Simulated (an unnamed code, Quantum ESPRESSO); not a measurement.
# CsKICl (P4/mmm): third-order response, part 2 of 3

Which lines does CsKICl (P4/mmm) show in Raman and infrared spectra?

Quantum ESPRESSO 8.0 development, patched; DFT LDA, scalar-relativistic, plane waves, PseudoDojo norm-conserving pseudopotentials.

So far. Step 2 (A first look): A gap of 3.7 eV opens on this mesh, so the crystal is taken as an insulator; the start stands at -1.7 GPa. Step 4 (Self-consistent run for the response): The cell stands at -0.04 GPa, close enough for phonons. The relaxed cell has a = 4.760, c = 7.131 Å (conventional setting).

### Step 5. Linear response at Γ

At q = 0 one unit cell holds all displacements; symmetry groups them into irreducible representations that are solved one by one. The response to a field gives ε∞ and the Born charges, which polar modes need. Third-order response adds the Raman tensors.

The input, ph.in:

```
phonons
 &inputph
    prefix='x',
    outdir='./tmp',
    fildyn='g.dyn',
    tr2_ph=1.0d-18,
    epsil=.true.,
    lraman=.true.,
    elop=.true.,
 /
0.000000000 0.000000000 0.000000000
```

Launch:

```console
$ OMP_NUM_THREADS=1 mpirun -n 8 ph.x -nk 8 -in ph.in > ph.out
```

The program printed:

```text
[banners, grids, parts of the stress and lines that vanish by symmetry left out]
[banner, memory and clock lines left out]
Program PHONON v.8.0dev

[...]
(   1q-points):
[...]
Exchange-correlation= PW
                           (   1   4   0   0   0   0   0)
[...]
kinetic-energy cut-off    =      64.0000  Ry
     charge density cut-off    =     256.0000  Ry
     convergence threshold     =      1.0E-18
[...]
Exchange-correlation= PW
                           (   1   4   0   0   0   0   0)
[...]
q = (   0.0000000   0.0000000   0.0000000 )
     17 Sym.Ops. (with q -> -q+G )
     G cutoff =  524.6918  (  75413 G-vectors)     FFT grid: ( 45, 45, 72)
     number of k points=    18
[...]
Mode symmetry, D_4h(4/mmm) point group:
[...]
Dielectric constant
[...]
End of electric fields calculation
          Dielectric constant in cartesian axis
          (       2.826438677       0.000000000       0.000000000 )
          (       0.000000000       2.826438677       0.000000000 )
          (       0.000000000       0.000000000       2.831737494 )
          Effective charges (d Force / dE) in cartesian axis without acoustic sum rule applied (asr)
           atom    1  K     Mean Z*:        1.12359
      Ex  (        1.16740        0.00000        0.00000 )
      Ey  (        0.00000        1.16740        0.00000 )
      Ez  (        0.00000        0.00000        1.03598 )
           atom    2  Cs    Mean Z*:        1.22288
      Ex  (        1.25463        0.00000        0.00000 )
      Ey  (        0.00000        1.25463        0.00000 )
      Ez  (        0.00000        0.00000        1.15938 )
           atom    3  I     Mean Z*:       -1.08222
      Ex  (       -1.10343        0.00000        0.00000 )
      Ey  (        0.00000       -1.10343        0.00000 )
      Ez  (        0.00000        0.00000       -1.03980 )
           atom    4  Cl    Mean Z*:       -1.28224
      Ex  (       -1.34112        0.00000        0.00000 )
      Ey  (        0.00000       -1.34112        0.00000 )
      Ez  (        0.00000        0.00000       -1.16450 )
          Effective charges Sum: Mean:       -0.01799
[...]
Effective charges (d Force / dE) in cartesian axis with asr applied:
           atom    1  K     Mean Z*:        1.12809
[...]
atom    2  Cs    Mean Z*:        1.22738
[...]
atom    3  I     Mean Z*:       -1.07772
[...]
atom    4  Cl    Mean Z*:       -1.27775
[...]
Dielectric constant from finite-differences
          (       2.826417517       0.000000000       0.000000000 )
          (       0.000000000       2.826417517       0.000000000 )
          (       0.000000000       0.000000000       2.831723103 )
[...]
(       0.000000000       0.000000000       0.000000000 )
          (       0.000000000       0.000000000      -0.000000000 )
          (       0.000000000       0.000000000       0.000000000 )
          (       0.000000000       0.000000000       0.000000000 )
          (       0.000000000       0.000000000       0.000000000 )
          (      -0.000000000       0.000000000       0.000000000 )
          (       0.000000000       0.000000000       0.000000000 )
          (       0.000000000       0.000000000       0.000000000 )
[...]
(       0.000000000       0.000000000       0.000000000 )
          (      -0.000000000       0.000000000       0.000000000 )
          (       0.000000000       0.000000000       0.000000000 )
          (       0.000000000       0.000000000       0.000000000 )
          (       0.000000000       0.000000000       0.000000000 )
[...]
Representation #   1 mode #   1
[...]
End of self-consistent calculation
     Convergence has been achieved
     Representation #   2 mode #   2
[...]
End of self-consistent calculation
     Convergence has been achieved
     Representation #   3 mode #   3
[...]
End of self-consistent calculation
     Convergence has been achieved
     Representation #   4 mode #   4
[...]
End of self-consistent calculation
     Convergence has been achieved
     Representation #   5 modes #   5   6
[...]
End of self-consistent calculation
     Convergence has been achieved
     Representation #   6 modes #   7   8
[...]
End of self-consistent calculation
     Convergence has been achieved
     Representation #   7 modes #   9  10
[...]
End of self-consistent calculation
     Convergence has been achieved
     Representation #   8 modes #  11  12
[...]
End of self-consistent calculation
     Convergence has been achieved
[...]
Dielectric constant in cartesian axis
          (       2.826438677       0.000000000       0.000000000 )
          (       0.000000000       2.826438677       0.000000000 )
          (       0.000000000       0.000000000       2.831737494 )
          Effective charges (d Force / dE) in cartesian axis without acoustic sum rule applied (asr)
           atom    1  K     Mean Z*:        1.12359
      Ex  (        1.16740        0.00000        0.00000 )
      Ey  (        0.00000        1.16740        0.00000 )
      Ez  (        0.00000        0.00000        1.03598 )
           atom    2  Cs    Mean Z*:        1.22288
      Ex  (        1.25463        0.00000        0.00000 )
      Ey  (        0.00000        1.25463        0.00000 )
      Ez  (        0.00000        0.00000        1.15938 )
           atom    3  I     Mean Z*:       -1.08222
      Ex  (       -1.10343        0.00000        0.00000 )
      Ey  (        0.00000       -1.10343        0.00000 )
      Ez  (        0.00000        0.00000       -1.03980 )
           atom    4  Cl    Mean Z*:       -1.28224
      Ex  (       -1.34112        0.00000        0.00000 )
      Ey  (        0.00000       -1.34112        0.00000 )
      Ez  (        0.00000        0.00000       -1.16450 )
          Effective charges Sum: Mean:       -0.01799
[...]
Effective charges (d Force / dE) in cartesian axis with asr applied:
           atom    1  K     Mean Z*:        1.12809
[...]
atom    2  Cs    Mean Z*:        1.22738
[...]
atom    3  I     Mean Z*:       -1.07772
[...]
atom    4  Cl    Mean Z*:       -1.27775
[...]
q = (    0.000000000   0.000000000   0.000000000 )
[...]
freq (    1) =      -2.254591 [THz] =     -75.205058 [cm-1]
     freq (    2) =      -0.013621 [THz] =      -0.454347 [cm-1]
     freq (    3) =      -0.013621 [THz] =      -0.454347 [cm-1]
     freq (    4) =       0.001273 [THz] =       0.042465 [cm-1]
     freq (    5) =       0.662226 [THz] =      22.089490 [cm-1]
     freq (    6) =       0.662226 [THz] =      22.089490 [cm-1]
     freq (    7) =       1.845987 [THz] =      61.575503 [cm-1]
     freq (    8) =       3.149763 [THz] =     105.064801 [cm-1]
     freq (    9) =       3.502744 [THz] =     116.838969 [cm-1]
     freq (   10) =       3.502744 [THz] =     116.838969 [cm-1]
     freq (   11) =       3.901212 [THz] =     130.130415 [cm-1]
     freq (   12) =       3.901212 [THz] =     130.130415 [cm-1]
[...]
Mode symmetry, D_4h(4/mmm) point group:
     freq (   1-   1) =        -75.2  [cm-1]   --> A_2u X_4' M_4'  I
     freq (   2-   3) =         -0.5  [cm-1]   --> E_u  X_5' M_5'  I
     freq (   4-   4) =          0.0  [cm-1]   --> A_2u X_4' M_4'  I
     freq (   5-   6) =         22.1  [cm-1]   --> E_u  X_5' M_5'  I
     freq (   7-   7) =         61.6  [cm-1]   --> A_2u X_4' M_4'  I
     freq (   8-   8) =        105.1  [cm-1]   --> A_2u X_4' M_4'  I
     freq (   9-  10) =        116.8  [cm-1]   --> E_u  X_5' M_5'  I
     freq (  11-  12) =        130.1  [cm-1]   --> E_u  X_5' M_5'  I
```

This step gave:

```yaml
miss_of_the_charge_sum_rule: 0.02252 e
largest_acoustic_frequency_at_the_zone_centre_before_the_sum_rule: -0.45 cm⁻¹
highest_optical_zone_centre_mode_no_lo_to_term: 130.1 cm⁻¹
lowest_optical_zone_centre_mode: -75.21 cm⁻¹
mean_high_frequency_dielectric_constant: 2.828
largest_born_charge_in_size_third_of_the_trace: 1.282 e
```

Born charge (rows field, columns displacement), before the sum rule (e), principal values of the symmetric part by kind of site:

```csv
atom,atoms with these values,low,middle,high,mean
K1,1,1.04,1.17,1.17,1.12
Cs2,1,1.16,1.25,1.25,1.22
I3,1,-1.10,-1.10,-1.04,-1.08
Cl4,1,-1.34,-1.34,-1.16,-1.28
```

In full for K1:

```
1.17 0.00 0.00
0.00 1.17 0.00
0.00 0.00 1.04
```

High-frequency dielectric tensor:

```
2.83 0.00 0.00
0.00 2.83 0.00
0.00 0.00 2.83
```

The acoustic modes at Γ come out as far as 0.5 cm⁻¹ from zero, where they should vanish, a small numerical error; the Born charges miss their sum rule by 0.023 e, which is fair. The lowest optical mode is imaginary, 75i cm⁻¹, an instability at this level and on this k mesh.

### Step 6. Zone-centre analysis

A rigid shift of the crystal must cost nothing, but grids and finite bases break this; the acoustic sum rule is imposed before the matrix is diagonalised again. With Born charges the intensities follow; a static dielectric tensor has no meaning with imaginary modes.

The input, dynmat.in:

```
 &input
    fildyn='g.dyn',
    asr='crystal',
    fileig='dynmat.eig',
    lperm=.true.,
 /
```

Launch:

```console
$ dynmat.x -in dynmat.in > dynmat.out
```

The program printed:

```text
[banner, memory and clock lines left out]
Program DYNMAT v.8.0dev

     Reading Dynamical Matrix from file g.dyn
     ...Force constants read
     ...epsilon and Z* read
     ...Raman cross sections read
     Acoustic Sum Rule: || Z*(ASR) - Z*(orig)|| =    1.653542E-02
     Acoustic Sum Rule: ||dyn(ASR) - dyn(orig)||=    5.240111E-06
     A direction for q was not specified:TO-LO splitting will be absent

     Polarizability (A^3 units)
     multiply by 0.621349 for Clausius-Mossotti correction (not under assume_isolated = 'mt')
        23.485252    0.000000    0.000000
         0.000000   23.485252    0.000000
         0.000000    0.000000   23.553386

     IR activities are in (D/A)^2/amu units

# mode   [cm-1]    [THz]      IR
    1    -75.21   -2.2546    1.5447
    2     -0.00   -0.0000    0.0000
    3      0.00    0.0000    0.0000
    4      0.00    0.0000    0.0000
    5     22.09    0.6622    0.0105
    6     22.09    0.6622    0.0105
    7     61.58    1.8461    0.0047
    8    105.06    3.1498    0.3957
    9    116.84    3.5027    0.9954
   10    116.84    3.5027    0.9954
   11    130.13    3.9012    1.4616
   12    130.13    3.9012    1.4616

Electronic dielectric permittivity tensor (relative, adimensional)
         2.826439    0.000000    0.000000
         0.000000    2.826439    0.000000
         0.000000    0.000000    2.831737

 ... with zone-center polar mode contributions
         5.211053   -0.000000   -0.000000
        -0.000000    5.211053    0.000000
        -0.000000    0.000000    3.321432

[end of the log left out, with the tail of the file of modes that dynmat.x writes under the same name]
```

Unit eigenvectors of the mass-weighted matrix after the sum rule; no LO-TO term. Modes at Γ, with each element's share of the kinetic energy (negative means imaginary):

```
mode  frequency (cm⁻¹)  K %  Cs %  I %  Cl %
   1             -75.2   52     0    0    48
   2               0.0   12    40   38    11
   3               0.0   12    40   38    11
   4               0.0   12    40   38    11
   5              22.1    8    42   42     7
   6              22.1    8    42   42     7
   7              61.6   35     6   17    41
   8             105.1    1    54   45     0
   9             116.8    2    18    1    79
  10             116.8    2    18    1    79
  11             130.1   78     0   18     3
  12             130.1   78     0   18     3
```

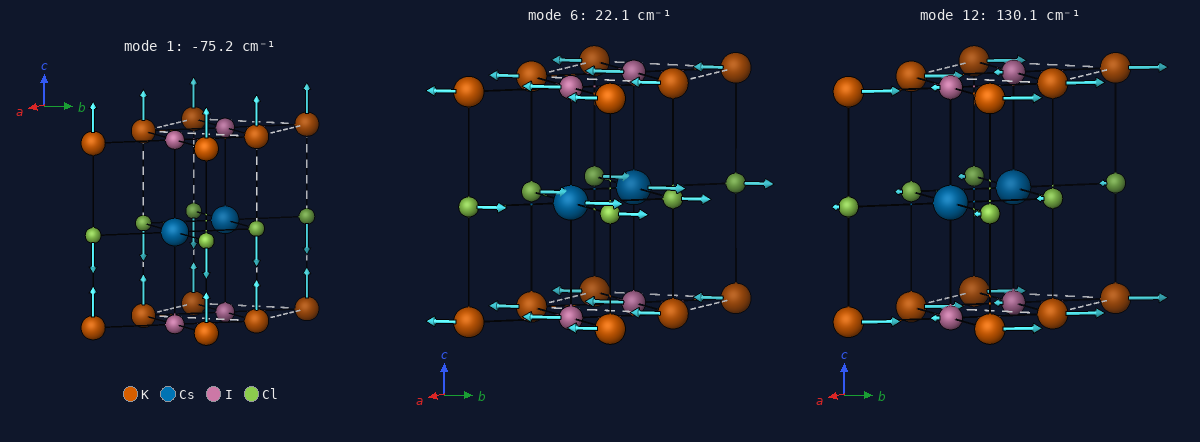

Displacement patterns of modes 1, 6 and 12 at Γ; arrows are exaggerated. 2×1×1 cells are drawn. Some periodic images of atoms are drawn too.

Degenerate modes summed, no LO-TO term; imaginary modes left out. Infrared lines, with heights relative to the strongest:

```csv
position (cm⁻¹),lines merged,"IR intensity, relative"
22,2,0.7
62,1,0.2
105,1,14
117,2,68
130,2,100
```

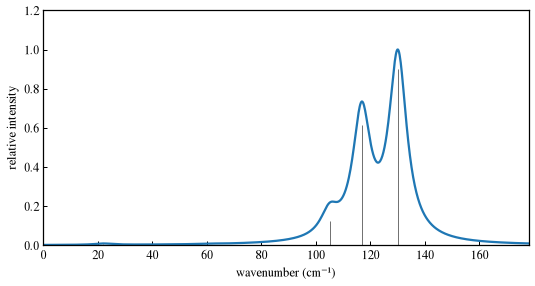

The infrared spectrum, broadened with Lorentzians of width 8 cm⁻¹; bars mark the lines.

The rule moves no optical mode by more than 0.1 cm⁻¹.

### Step 7. Sum rules set otherwise: a sum rule for molecules or wires on a crystal

This rule also removes rotations, which suits molecules and not a crystal; it is tried to see the harm.

The input, dynmat.in:

```
 &input
    fildyn='g.dyn',
    asr='zero-dim',
    fileig='dynmat.eig',
    lperm=.true.,
 /
```

Launch:

```console
$ dynmat.x -in dynmat.in > dynmat.out
```

The program printed:

```text
[banner, memory and clock lines left out]
Program DYNMAT v.8.0dev

     Reading Dynamical Matrix from file g.dyn
     ...Force constants read
     ...epsilon and Z* read
     ...Raman cross sections read
     Warning: this looks like a crystal, not a molecule in a box: use asr = 'crystal'
     Acoustic Sum Rule: || Z*(ASR) - Z*(orig)|| =    2.731440E-02
     Acoustic Sum Rule: ||dyn(ASR) - dyn(orig)||=    6.824834E-02
     Message from routine dynmat:
     WARNING: the charges keep any dipole. Ignore the strengths of the modes set to zero; with q typed a rigid rotation may get a frequency
     A direction for q was not specified:TO-LO splitting will be absent

     Polarizability (A^3 units)
     multiply by 0.621349 for Clausius-Mossotti correction (not under assume_isolated = 'mt')
        23.485252    0.000000    0.000000
         0.000000   23.485252    0.000000
         0.000000    0.000000   23.553386

     IR activities are in (D/A)^2/amu units

# mode   [cm-1]    [THz]      IR
    1    -75.23   -2.2553    1.5514
    2     -0.00   -0.0000    0.0007
    3     -0.00   -0.0000    0.0014
    4      0.00    0.0000    0.0006
    5      0.00    0.0000    0.0013
    6      0.00    0.0000    0.0018
    7      0.00    0.0000    0.0094
    8     43.42    1.3017    0.0325
    9    104.66    3.1376    0.4030
   10    116.40    3.4894    1.1552
   11    119.21    3.5739    2.4544
   12    128.58    3.8548    1.2682

Electronic dielectric permittivity tensor (relative, adimensional)
         2.826439    0.000000    0.000000
         0.000000    2.826439    0.000000
         0.000000    0.000000    2.831737

 ... with zone-center polar mode contributions
         5.141446    0.035476    0.066767
         0.035476    5.141446    0.066767
         0.066767    0.066767    3.332372

[end of the log left out, with the tail of the file of modes that dynmat.x writes under the same name]
```

The program raised no error, yet the settings are not those of a careful run.

The fault: a sum rule for molecules or wires on a crystal; 3 optical modes are projected out to zero frequency, as if they were rotations.

For a crystal the rule has to be 'simple' or 'crystal'.

Zone-centre frequencies as printed; negative means imaginary. Modes:

```csv
mode,frequency (cm⁻¹)
1,-75.23
2,0
3,0
4,0
5,0
6,0
7,0
8,43.42
9,104.7
10,116.4
11,119.2
12,128.6
```

### Step 8. Sum rules set otherwise (asr no)

Without the rule the raw error of the acoustic modes shows.

The input, dynmat.in:

```
 &input
    fildyn='g.dyn',
    asr='no',
    fileig='dynmat.eig',
    lperm=.true.,
 /
```

Launch:

```console
$ dynmat.x -in dynmat.in > dynmat.out
```

The program printed:

```text
[banner, memory and clock lines left out]
Program DYNMAT v.8.0dev

     Reading Dynamical Matrix from file g.dyn
     ...Force constants read
     ...epsilon and Z* read
     ...Raman cross sections read
     A direction for q was not specified:TO-LO splitting will be absent

     Polarizability (A^3 units)
     multiply by 0.621349 for Clausius-Mossotti correction (not under assume_isolated = 'mt')
        23.485252    0.000000    0.000000
         0.000000   23.485252    0.000000
         0.000000    0.000000   23.553386

     IR activities are in (D/A)^2/amu units

# mode   [cm-1]    [THz]      IR
    1    -75.21   -2.2546    1.5448
    2     -0.45   -0.0136    0.0000
    3     -0.45   -0.0136    0.0000
    4      0.05    0.0014    0.0000
    5     22.09    0.6622    0.0105
    6     22.09    0.6622    0.0105
    7     61.58    1.8460    0.0050
    8    105.06    3.1498    0.3960
    9    116.84    3.5027    1.0022
   10    116.84    3.5027    1.0022
   11    130.13    3.9012    1.4566
   12    130.13    3.9012    1.4566

Electronic dielectric permittivity tensor (relative, adimensional)
         2.826439    0.000000    0.000000
         0.000000    2.826439    0.000000
         0.000000    0.000000    2.831737

 ... with zone-center polar mode contributions
         5.213953   -0.000000    0.000000
        -0.000000    5.213953   -0.000000
         0.000000   -0.000000    3.322515

[end of the log left out, with the tail of the file of modes that dynmat.x writes under the same name]
```

Zone-centre frequencies as printed; negative means imaginary. Modes:

```
mode  frequency (cm⁻¹)
   1            -75.21
   2             -0.45
   3             -0.45
   4              0.05
   5             22.09
   6             22.09
   7             61.58
   8             105.1
   9             116.8
  10             116.8
  11             130.1
  12             130.1
```

Against the first rule no mode moves by more than 0.5 cm⁻¹.

### Step 9. The LO-TO splitting (1 0 0)

A longitudinal polar mode sets up a macroscopic field that stiffens it; the term hangs on the direction from which q goes to zero.

The input, dynmat.in:

```
 &input
    fildyn='g.dyn',
    asr='crystal',
    fileig='dynmat.eig',
    q(1)=1.0,
    q(2)=0.0,
    q(3)=0.0,
 /
```

Launch:

```console
$ dynmat.x -in dynmat.in > dynmat.out
```

The program printed:

```text
[banner, memory and clock lines left out]
Program DYNMAT v.8.0dev

     Reading Dynamical Matrix from file g.dyn
     ...Force constants read
     ...epsilon and Z* read
     ...Raman cross sections read
     Acoustic Sum Rule: || Z*(ASR) - Z*(orig)|| =    1.653542E-02
     Acoustic Sum Rule: ||dyn(ASR) - dyn(orig)||=    5.240111E-06

     Polarizability (A^3 units)
     multiply by 0.621349 for Clausius-Mossotti correction (not under assume_isolated = 'mt')
        23.485252    0.000000    0.000000
         0.000000   23.485252    0.000000
         0.000000    0.000000   23.553386

     IR activities are in (D/A)^2/amu units

# mode   [cm-1]    [THz]      IR
    1    -75.21   -2.2546    1.5447
    2     -0.00   -0.0000    0.0000
    3     -0.00   -0.0000    0.0000
    4      0.00    0.0000    0.0000
    5     22.09    0.6622    0.0105
    6     22.71    0.6807    0.0033
    7     61.58    1.8461    0.0047
    8    105.06    3.1498    0.3957
    9    116.84    3.5027    0.9954
   10    121.54    3.6435    0.0414
   11    130.13    3.9012    1.4616
   12    165.26    4.9543    2.4227

[end of the log left out, with the tail of the file of modes that dynmat.x writes under the same name]
```

This step gave:

- highest mode moved by the LO-TO term: 165.3 cm⁻¹

Zone-centre frequencies as printed; negative means imaginary. Modes:

```
mode  frequency (cm⁻¹)
   1            -75.21
   2                 0
   3                 0
   4                 0
   5             22.09
   6             22.71
   7             61.58
   8             105.1
   9             116.8
  10             121.5
  11             130.1
  12             165.3
```

The field moves 3 modes; the highest of them now lies at 165 cm⁻¹, where the highest that moved away lay at 130.

### Step 10. The LO-TO splitting (0 0 1)

The input, dynmat.in:

```
 &input
    fildyn='g.dyn',
    asr='crystal',
    fileig='dynmat.eig',
    q(1)=0.0,
    q(2)=0.0,
    q(3)=1.0,
 /
```

Launch:

```console
$ dynmat.x -in dynmat.in > dynmat.out
```

The program printed:

```text
[banner, memory and clock lines left out]
Program DYNMAT v.8.0dev

     Reading Dynamical Matrix from file g.dyn
     ...Force constants read
     ...epsilon and Z* read
     ...Raman cross sections read
     Acoustic Sum Rule: || Z*(ASR) - Z*(orig)|| =    1.653542E-02
     Acoustic Sum Rule: ||dyn(ASR) - dyn(orig)||=    5.240111E-06

     Polarizability (A^3 units)
     multiply by 0.621349 for Clausius-Mossotti correction (not under assume_isolated = 'mt')
        23.485252    0.000000    0.000000
         0.000000   23.485252    0.000000
         0.000000    0.000000   23.553386

     IR activities are in (D/A)^2/amu units

# mode   [cm-1]    [THz]      IR
    1     -0.00   -0.0000    0.0000
    2      0.00    0.0000    0.0000
    3      0.00    0.0000    0.0000
    4     21.03    0.6306    1.0119
    5     22.09    0.6622    0.0105
    6     22.09    0.6622    0.0105
    7     61.94    1.8569    0.0190
    8    116.84    3.5027    0.9954
    9    116.84    3.5027    0.9954
   10    118.16    3.5425    0.9143
   11    130.13    3.9012    1.4616
   12    130.13    3.9012    1.4616

[end of the log left out, with the tail of the file of modes that dynmat.x writes under the same name]
```

Numbers from this step:

```
highest mode moved by the LO-TO term : 118.2 cm⁻¹
```

Zone-centre frequencies as printed; negative means imaginary. Modes:

| mode | frequency (cm⁻¹) |
| --- | --- |
| 1 | 0 |
| 2 | 0 |
| 3 | 0 |
| 4 | 21.03 |
| 5 | 22.09 |
| 6 | 22.09 |
| 7 | 61.94 |
| 8 | 116.8 |
| 9 | 116.8 |
| 10 | 118.2 |
| 11 | 130.1 |
| 12 | 130.1 |

The field moves 3 modes; the highest of them now lies at 118 cm⁻¹, where the highest that moved away lay at 105.

(Part 2 of 3 ends here.)

[Host names and launcher messages were left out of these logs when they were recorded.]

[Logs are printed without paths, hosts, clocks, repeated set-up lines and the standing remarks that a program may print on its own settings, such as how far it seeks lower states.]

[Hosts, paths, dates, database ids (printed as entryN), source tags and the programs' standing remarks are cut or masked in the printed files.]
